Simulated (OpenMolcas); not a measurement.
## Multiconfigurational calculation for Fm⁵⁺ (part 2 of 2)

The same run, continued: Fm⁵⁺. Method: state-averaged CASSCF, active space 9 electrons in the shell 5f, basis ANO-DK3-FREE, DKH3 scalar Hamiltonian, spin-orbit coupling by RASSI with atomic mean-field integrals (OpenMolcas).

## Log (extracts), continued
```
--- RASSCF ---
Wave function specifications:
      -----------------------------

      Number of closed shell electrons          86
      Number of electrons in active shells       9
      Max number of holes in RAS1 space          0
      Max nr of electrons in RAS3 space          0
      Number of inactive orbitals               43
      Number of active orbitals                  7
      Number of secondary orbitals              69
      Spin quantum number                      1.5
      State symmetry                             2
Orbital specifications:
      -----------------------

      Symmetry species                           1   2
                                                ag  au
      Frozen orbitals                            0   0
      Inactive orbitals                         21  22
      Active orbitals                            0   7
      RAS1 orbitals                              0   0
      RAS2 orbitals                              0   7
      RAS3 orbitals                              0   0
      Secondary orbitals                        26  43
      Deleted orbitals                           0   0
      Number of basis functions                 47  72
      Number of CSFs                           224
      Number of root(s) required               224
      Iter CI   SX   CI       RASSCF       Energy    max ROT     max BLB   max BLB  Level Ln srch  Step   QN
          iter iter root      energy       change     param      element    value   shift minimum  type update
 Nr of preliminary CI iterations:   1
      Total energies have been shifted. Add               -34000.00 au
        1   1    8    0  -707.84008159    0.00E+00  -3.08E-03   29  51 2 -1.55E-02*  0.00   0.00    SX    NO
        2   1   19    0  -707.84034101   -2.59E-04* -8.68E-04   22  33 2 -7.99E-03*  0.00   0.00    SX    NO
        3   1   16    0  -707.84035854   -1.75E-05*  7.12E-04   18  31 1  5.90E-03*  0.00   0.00    SX    NO
        4   1   16    0  -707.84036706   -8.52E-06*  5.48E-04   18  31 1 -5.11E-03*  0.00   0.00    SX    NO
        5   1   16    0  -707.84037281   -5.75E-06*  2.48E-04   18  31 1  4.27E-03*  0.00   0.55    LS   YES
        6   1    8    0  -707.84038567   -1.29E-05* -4.75E-06   13  31 1 -5.71E-05   0.00   1.00    QN   YES
        7   1    6    0  -707.84038569   -2.26E-08*  9.73E-07    9  27 1 -1.65E-05   0.00   1.00    QN   YES
        8   1    2    0  -707.84038568    1.67E-08*  6.80E-07   21  26 1 -2.21E-06   0.00   0.00    LS   YES
        9   1    5    0  -707.84038568   -3.59E-09  -7.18E-07    9  27 1 -1.00E-05   0.00   1.00    QN   YES
      Convergence after  9 iterations
       10   1    5    0  -707.84038567    8.16E-09  -7.18E-07   21  25 1 -4.00E-06   0.00   1.00    QN   YES
      Natural orbitals and occupation numbers for root  1
      sym 2:   1.420326   1.242968   1.393781   1.077597   1.151174   1.374993   1.339161
      Natural orbitals and occupation numbers for root  2
      sym 2:   1.111233   1.242572   1.310428   1.426442   1.401638   1.185110   1.322576
      Natural orbitals and occupation numbers for root  3
      sym 2:   1.101802   1.414713   1.122131   1.371041   1.343811   1.377762   1.268739
::    RASSCF root number  1 Total energy: -34707.93909735
::    RASSCF root number  2 Total energy: -34707.93909735
::    RASSCF root number  3 Total energy: -34707.93909735
::    RASSCF root number  4 Total energy: -34707.93909735
::    RASSCF root number  5 Total energy: -34707.93909735
::    RASSCF root number  6 Total energy: -34707.93909735
::    RASSCF root number  7 Total energy: -34707.93909735
::    RASSCF root number  8 Total energy: -34707.93909735
::    RASSCF root number  9 Total energy: -34707.93909735
::    RASSCF root number 10 Total energy: -34707.93909735
::    RASSCF root number 11 Total energy: -34707.93909735
::    RASSCF root number 12 Total energy: -34707.93909735
::    RASSCF root number 13 Total energy: -34707.93909735
::    RASSCF root number 14 Total energy: -34707.93833889
::    RASSCF root number 15 Total energy: -34707.93833889
::    RASSCF root number 16 Total energy: -34707.93833889
::    RASSCF root number 17 Total energy: -34707.93833889
::    RASSCF root number 18 Total energy: -34707.93833889
::    RASSCF root number 19 Total energy: -34707.93833889
::    RASSCF root number 20 Total energy: -34707.93833889
::    RASSCF root number 21 Total energy: -34707.93833889
::    RASSCF root number 22 Total energy: -34707.93833889
::    RASSCF root number 23 Total energy: -34707.93833889
::    RASSCF root number 24 Total energy: -34707.93833889
::    RASSCF root number 25 Total energy: -34707.93833889
::    RASSCF root number 26 Total energy: -34707.93833889
::    RASSCF root number 27 Total energy: -34707.93833889
::    RASSCF root number 28 Total energy: -34707.93833889
::    RASSCF root number 29 Total energy: -34707.93833889
::    RASSCF root number 30 Total energy: -34707.93833889
--- RASSCF ---
Wave function specifications:
      -----------------------------

      Number of closed shell electrons          86
      Number of electrons in active shells       9
      Max number of holes in RAS1 space          0
      Max nr of electrons in RAS3 space          0
      Number of inactive orbitals               43
      Number of active orbitals                  7
      Number of secondary orbitals              69
      Spin quantum number                      0.5
      State symmetry                             2
Orbital specifications:
      -----------------------

      Symmetry species                           1   2
                                                ag  au
      Frozen orbitals                            0   0
      Inactive orbitals                         21  22
      Active orbitals                            0   7
      RAS1 orbitals                              0   0
      RAS2 orbitals                              0   7
      RAS3 orbitals                              0   0
      Secondary orbitals                        26  43
      Deleted orbitals                           0   0
      Number of basis functions                 47  72
      Number of CSFs                           490
      Number of root(s) required               490
      Iter CI   SX   CI       RASSCF       Energy    max ROT     max BLB   max BLB  Level Ln srch  Step   QN
          iter iter root      energy       change     param      element    value   shift minimum  type update
 Nr of preliminary CI iterations:   1
      Total energies have been shifted. Add               -34000.00 au
        1   1    7    0  -707.73812517    0.00E+00  -1.85E-03   29  51 2 -9.27E-03*  0.00   0.00    SX    NO
        2   1   18    0  -707.73821876   -9.36E-05*  5.24E-04   22  33 2 -4.82E-03*  0.00   0.00    SX    NO
        3   1   15    0  -707.73822507   -6.31E-06*  4.32E-04   18  31 1  3.56E-03*  0.00   0.00    SX    NO
        4   1   15    0  -707.73822815   -3.07E-06*  3.33E-04   18  31 1 -3.09E-03*  0.00   0.00    SX    NO
        5   1   15    0  -707.73823024   -2.10E-06*  1.51E-04   18  31 1  2.59E-03*  0.00   0.55    LS   YES
        6   1    7    0  -707.73823498   -4.74E-06* -2.87E-06   13  53 2 -3.51E-05   0.00   1.00    QN   YES
        7   1    5    0  -707.73823497    9.25E-09   4.06E-07   15  27 1  1.18E-05   0.00   0.02    QN   YES
      Convergence after  7 iterations
        8   1    5    0  -707.73823499   -1.65E-08*  4.06E-07   15  27 1  7.64E-06   0.00   0.02    QN   YES
      Natural orbitals and occupation numbers for root  1
      sym 2:   1.562996   1.046859   1.332506   1.408713   1.309502   1.205121   1.134303
      Natural orbitals and occupation numbers for root  2
      sym 2:   1.123105   1.213940   1.041951   1.280298   1.450063   1.393657   1.496986
      Natural orbitals and occupation numbers for root  3
      sym 2:   1.238221   1.008580   1.311532   1.141955   1.303769   1.525552   1.470391
::    RASSCF root number  1 Total energy: -34707.88874501
::    RASSCF root number  2 Total energy: -34707.88874501
::    RASSCF root number  3 Total energy: -34707.88874501
::    RASSCF root number  4 Total energy: -34707.88874501
::    RASSCF root number  5 Total energy: -34707.88874501
::    RASSCF root number  6 Total energy: -34707.88874501
::    RASSCF root number  7 Total energy: -34707.88874501
::    RASSCF root number  8 Total energy: -34707.88874501
::    RASSCF root number  9 Total energy: -34707.88874501
::    RASSCF root number 10 Total energy: -34707.88874501
::    RASSCF root number 11 Total energy: -34707.88874501
::    RASSCF root number 12 Total energy: -34707.88874501
::    RASSCF root number 13 Total energy: -34707.88874501
::    RASSCF root number 14 Total energy: -34707.88874501
::    RASSCF root number 15 Total energy: -34707.88874501
::    RASSCF root number 16 Total energy: -34707.88874501
::    RASSCF root number 17 Total energy: -34707.88874501
::    RASSCF root number 18 Total energy: -34707.88196901
::    RASSCF root number 19 Total energy: -34707.88196901
::    RASSCF root number 20 Total energy: -34707.88196901
::    RASSCF root number 21 Total energy: -34707.88196901
::    RASSCF root number 22 Total energy: -34707.88196901
::    RASSCF root number 23 Total energy: -34707.88196901
::    RASSCF root number 24 Total energy: -34707.88196901
::    RASSCF root number 25 Total energy: -34707.88196901
::    RASSCF root number 26 Total energy: -34707.88196901
::    RASSCF root number 27 Total energy: -34707.88196901
::    RASSCF root number 28 Total energy: -34707.88196901
::    RASSCF root number 29 Total energy: -34707.88196901
::    RASSCF root number 30 Total energy: -34707.88196901
--- RASSI ---
SPIN-FREE ENERGIES:
  (Shifted by EMIN (a.u.) =     -34708.0389953613)

 SF State       Relative EMIN(au)   Rel lowest level(eV)    D:o, cm**(-1)      L_eff

     1             0.0000000000        0.0000000000              0.0000         5.0
     2             0.0000000000        0.0000000000              0.0000         5.0
     3             0.0000000000        0.0000000000              0.0000         5.0
     4             0.0000000000        0.0000000000              0.0000         5.0
     5             0.0000000000        0.0000000000              0.0000         5.0
     6             0.0000000000        0.0000000000              0.0000         5.0
     7             0.0000000000        0.0000000000              0.0000         5.0
     8             0.0000000000        0.0000000000              0.0000         5.0
     9             0.0000000000        0.0000000000              0.0000         5.0
    10             0.0000000000        0.0000000000              0.0000         5.0
    11             0.0000000000        0.0000000000              0.0000         5.0
    12             0.0278710685        0.7584104089           6116.9925         3.0
    13             0.0278710685        0.7584104089           6116.9925         3.0
    14             0.0278710685        0.7584104089           6116.9925         3.0
    15             0.0278710685        0.7584104089           6116.9925         3.0
    16             0.0278710685        0.7584104089           6116.9925         3.0
    17             0.0278710685        0.7584104089           6116.9925         3.0
    18             0.0278710685        0.7584104089           6116.9925         3.0
    22             0.0998980098        2.7183633285          21925.0789         6.0
    23             0.0998980098        2.7183633285          21925.0789         6.0
    24             0.0998980098        2.7183633285          21925.0789         6.0
    25             0.0998980098        2.7183633285          21925.0789         6.0
    26             0.0998980098        2.7183633285          21925.0789         6.0
    27             0.0998980098        2.7183633285          21925.0789         6.0
    28             0.0998980098        2.7183633285          21925.0789         6.0
    29             0.0998980098        2.7183633285          21925.0789         6.0
    30             0.0998980098        2.7183633285          21925.0789         6.0
    31             0.0998980098        2.7183633285          21925.0789         6.0
    32             0.0998980098        2.7183633285          21925.0789         6.0
    33             0.0998980098        2.7183633285          21925.0789         6.0
    34             0.0998980098        2.7183633285          21925.0789         6.0
    35             0.1006564666        2.7390019911          22091.5409         9.0
    36             0.1006564666        2.7390019911          22091.5409         9.0
    37             0.1006564666        2.7390019911          22091.5409         9.0
    38             0.1006564666        2.7390019911          22091.5409         9.0
    39             0.1006564666        2.7390019911          22091.5409         9.0
    40             0.1006564666        2.7390019911          22091.5409         9.0
    41             0.1006564666        2.7390019911          22091.5409         9.0
    42             0.1006564666        2.7390019911          22091.5409         9.0
    43             0.1006564666        2.7390019911          22091.5409         9.0
Eigenvalues of complex Hamiltonian:
   -----------------------------------
  (Shifted by EMIN (a.u.) =     -34708.0389953613)

 SO State       Relative EMIN(au)   Rel lowest level(eV)    D:o, cm**(-1)     J-value

     1            -0.1003875049        0.0000000001              0.0000         6.9
     2            -0.1003875049        0.0000000002              0.0000         7.2
     3            -0.1003875049        0.0000000000              0.0000         4.9
     4            -0.1003875049        0.0000000002              0.0000         7.1
     5            -0.1003875049        0.0000000000              0.0000         6.0
     6            -0.1003875049        0.0000000001              0.0000         6.6
     7            -0.1003875049        0.0000000000              0.0000         5.9
     8            -0.1003875049        0.0000000001              0.0000         5.8
     9            -0.1003875049        0.0000000000              0.0000         5.3
    10            -0.1003875049        0.0000000000              0.0000         6.4
    11            -0.1003875049        0.0000000001              0.0000         5.7
    12            -0.1003875049        0.0000000000              0.0000         5.4
    13            -0.1003875049        0.0000000001              0.0000         6.4
    14            -0.1003875049        0.0000000001              0.0000         6.2
    15            -0.1003875049        0.0000000000              0.0000         3.7
    16            -0.1003875049        0.0000000001              0.0000         6.4
    17            -0.0522538576        1.3097832666          10564.1145         3.9
    18            -0.0522538576        1.3097832669          10564.1145         3.0
    19            -0.0522538577        1.3097832664          10564.1145         4.3
    20            -0.0522538576        1.3097832669          10564.1145         3.0
    21            -0.0522538576        1.3097832669          10564.1145         3.4
    22            -0.0522538576        1.3097832669          10564.1145         3.3
    23            -0.0522538577        1.3097832664          10564.1145         4.3
    24            -0.0522538576        1.3097832668          10564.1145         3.3
    25            -0.0522538576        1.3097832668          10564.1145         3.3
    26            -0.0522538576        1.3097832666          10564.1145         3.9
    27            -0.0511546091        1.3396953438          10805.3717         4.2
    28            -0.0511546091        1.3396953440          10805.3717         4.3
    29            -0.0511546091        1.3396953437          10805.3717         3.5
    30            -0.0511546091        1.3396953441          10805.3717         4.6
    31            -0.0511546091        1.3396953438          10805.3717         4.2
    32            -0.0511546091        1.3396953437          10805.3717         3.6
    33            -0.0511546091        1.3396953438          10805.3717         4.5
    34            -0.0511546091        1.3396953440          10805.3717         4.3
    35            -0.0511546091        1.3396953441          10805.3717         4.5
    36            -0.0511546091        1.3396953442          10805.3717         5.3
    37            -0.0511546091        1.3396953442          10805.3717         5.3
    38            -0.0511546091        1.3396953438          10805.3717         4.3
    39            -0.0486817019        1.4069865774          11348.1121         5.0
    40            -0.0486817019        1.4069865774          11348.1121         5.5
    41            -0.0486817019        1.4069865774          11348.1121         5.9
Weights of the five most important spin-orbit-free states for each spin-orbit state.

 SO State  Total energy (au)           Spin-free states, spin, and weights
 -------------------------------------------------------------------------------------------------------
    1        -0.100388       8 2.5  0.1536    9 2.5  0.1522   10 2.5  0.1273   11 2.5  0.1086   32 1.5  0.0572
    2        -0.100388      10 2.5  0.2951   11 2.5  0.2740   33 1.5  0.0555   34 1.5  0.0551    9 2.5  0.0462
    3        -0.100388       1 2.5  0.1590    3 2.5  0.1235    4 2.5  0.1108    2 2.5  0.0996   25 1.5  0.0524
    4        -0.100388      10 2.5  0.2953   11 2.5  0.2832   33 1.5  0.0548   34 1.5  0.0533    9 2.5  0.0343
    5        -0.100388       4 2.5  0.1539    3 2.5  0.1313    2 2.5  0.1076    1 2.5  0.0820    6 2.5  0.0718
    6        -0.100388       8 2.5  0.1693    9 2.5  0.1518   11 2.5  0.1141   10 2.5  0.1101   32 1.5  0.0479
    7        -0.100388       3 2.5  0.1686    6 2.5  0.1212    1 2.5  0.1144    5 2.5  0.0754   24 1.5  0.0663
    8        -0.100388       5 2.5  0.1002    6 2.5  0.0895    7 2.5  0.0783    1 2.5  0.0755    8 2.5  0.0682
    9        -0.100388       6 2.5  0.1025    7 2.5  0.0921    5 2.5  0.0857    3 2.5  0.0836    2 2.5  0.0789
   10        -0.100388       3 2.5  0.1244    5 2.5  0.1120    6 2.5  0.1092    2 2.5  0.0950    4 2.5  0.0788
   11        -0.100388       7 2.5  0.1269    6 2.5  0.0874    5 2.5  0.0847    8 2.5  0.0763    2 2.5  0.0751
   12        -0.100388       5 2.5  0.1475    3 2.5  0.0950    4 2.5  0.0832    6 2.5  0.0795    1 2.5  0.0780
```

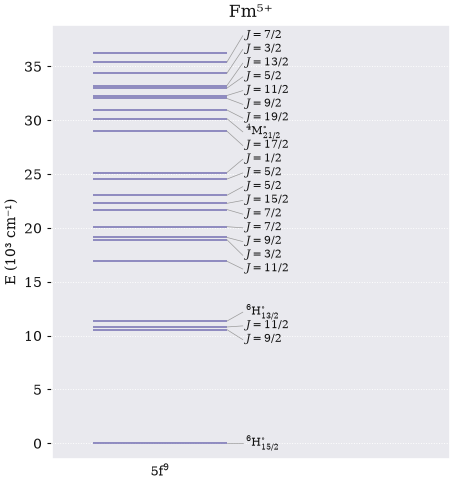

*Level diagram of Fm⁵⁺ (fermium, Z = 100).*

The lowest level is 5f⁹ ⁶H°₁₅/₂. The first excited level, 5f⁹ J = 9/2 (odd, mixed, level 2), lies at 10,600 cm⁻¹. All levels drawn have odd parity, so no electric dipole line joins them. The leading LS term holds 45 % of a level on average, 70 % of the ground level. The ground level has g = 1.285. Spin-orbit coupling puts the ground level 22,000 cm⁻¹ below the lowest spin-free term.

| Configuration | Level | E (cm⁻¹) | Landé g |
| --- | --- | --- | --- |
| 5f⁹ | ⁶H°₁₅/₂ | 0 | 1.285 |
| 5f⁹ | J = 9/2 (odd, mixed) | 10,560 | 1.295 |
| 5f⁹ | J = 11/2 (odd, mixed) | 10,810 | 1.315 |
| 5f⁹ | ⁶H°₁₃/₂ | 11,350 | 1.254 |
| 5f⁹ | J = 11/2 (odd, mixed) | 16,910 | 1.293 |
| 5f⁹ | J = 3/2 (odd, mixed) | 18,920 | 1.176 |
| 5f⁹ | J = 9/2 (odd, mixed) | 19,120 | 1.160 |
| 5f⁹ | J = 7/2 (odd, mixed) | 20,120 | 1.270 |
| 5f⁹ | J = 7/2 (odd, mixed) | 21,710 | 0.975 |
| 5f⁹ | J = 15/2 (odd, mixed) | 22,290 | 1.093 |
| 5f⁹ | J = 5/2 (odd, mixed) | 23,030 | 0.835 |
| 5f⁹ | J = 5/2 (odd, mixed) | 24,540 | 0.975 |
| 5f⁹ | J = 1/2 (odd, mixed) | 25,140 | -0.242 |
| 5f⁹ | J = 17/2 (odd, mixed) | 28,990 | 1.107 |
| 5f⁹ | ⁴M°₂₁/₂ | 30,150 | 1.118 |
| 5f⁹ | J = 19/2 (odd, mixed) | 30,960 | 1.108 |
| 5f⁹ | J = 9/2 (odd, mixed) | 32,030 | 1.233 |
| 5f⁹ | J = 11/2 (odd, mixed) | 32,300 | 1.221 |

## Key numbers

| quantity | value |
| --- | --- |
| outcome | converged |
| lowest level | 5f⁹ ⁶H°₁₅/₂ |
| first excited level | 5f⁹ J = 9/2 (odd, mixed, level 2), 10,564 cm⁻¹ |
| energy of the lowest spin-free term | −34708.03900 hartree |
| energy of the lowest spin-orbit level | −34708.13938 hartree |
| largest spread among components of a term | 0.0 cm⁻¹ |
| wall time | 19 min |

## Remarks

Without dynamic correlation the splittings between terms come out too large, often by 20 to 50 %. Limits: only configurations of the active space are included.
